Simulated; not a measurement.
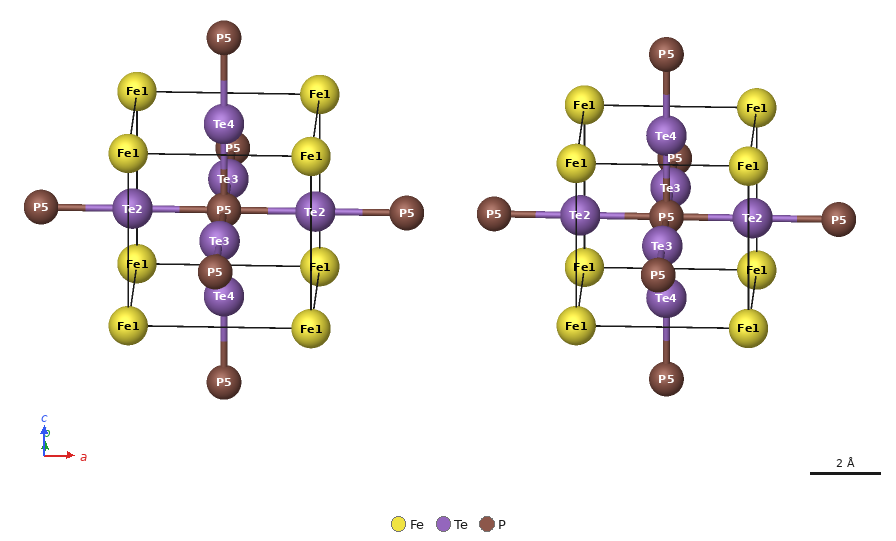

Two geometries of a crystal of FeTe$_{3}$P (built on the cubic perovskite type) (coarse preliminary run), drawn at one scale. One is the start of a relaxation, the other its converged end. The picture is a ball-and-stick view of the cell of the calculation, seen from a free direction.

Level of theory: DFT PBE, scalar-relativistic, plane waves, PAW. Settings: plane-wave cutoff 420 eV; k-point mesh 4 × 4 × 4; occupations gaussian; smearing width 0.1 eV; collinear spin; cell and atoms relaxed; force threshold 0.04 eV/Å; at most 70 steps.

Which of the two is the end point?

The left one is the relaxed one. Case: cubic perovskite type (Pm-3m, No. 221). No atom moves by more than 0.005 Å relative to the cell. Cell: a = b = c 4.935 → 5.237 Å (+6.1 %). Volume +19.5 %. Some distances before and after: Te2–P5 2.468 → 2.619 Å. The space group stays Pm-3m (No. 221). After 3 accepted moves (5 points after the start) the energy has fallen by 138 meV per atom. All forces vanish by symmetry, so only the cell relaxes. The pressure goes from 11.14 to 0.04 GPa. At 2 points the geometry stayed and the basis and grid were re-selected for the new cell (energy shift of 1.4 meV per atom at most each time). The run took 63 s on 1 thread of Arm Neoverse V2, with other jobs on the host, peak memory 0.47 GiB.
